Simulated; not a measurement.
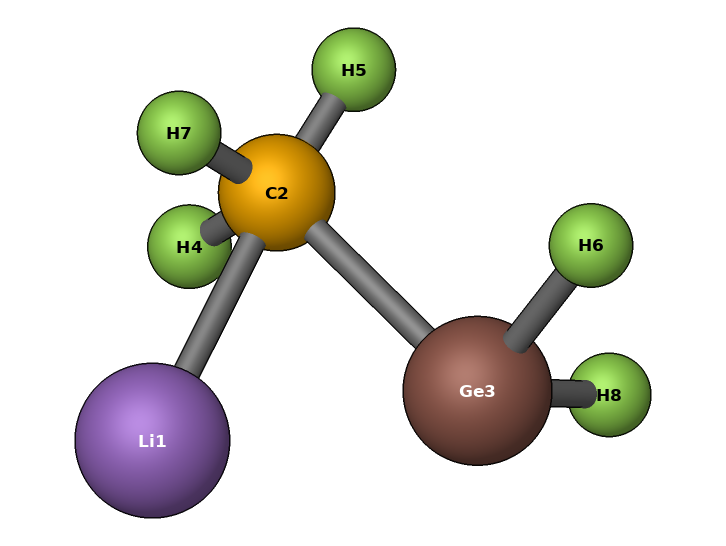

The questions are on Mulliken charges. Computed geometry: PBE-D4/def2-SVP optimisation. No frequency run is at hand to confirm it as a minimum. Properties computed with RKS PBE-D4/def2-SVP.

Give the Mulliken charges atom by atom.

| atom | value (e) |
| --- | --- |
| Li1 | 0.53 |
| C2 | −0.41 |
| Ge3 | −0.14 |
| H4 | 0.05 |
| H5 | 0.08 |
| H6 | −0.08 |
| H7 | 0.06 |
| H8 | −0.08 |

Mulliken values depend strongly on the basis set and can even reverse the polarity of a bond.

A run of the calculation behind this (8 atoms in its input) took 18 s on 2 threads of Intel Xeon Platinum 8488C. The host was shared, and the program was a development build.
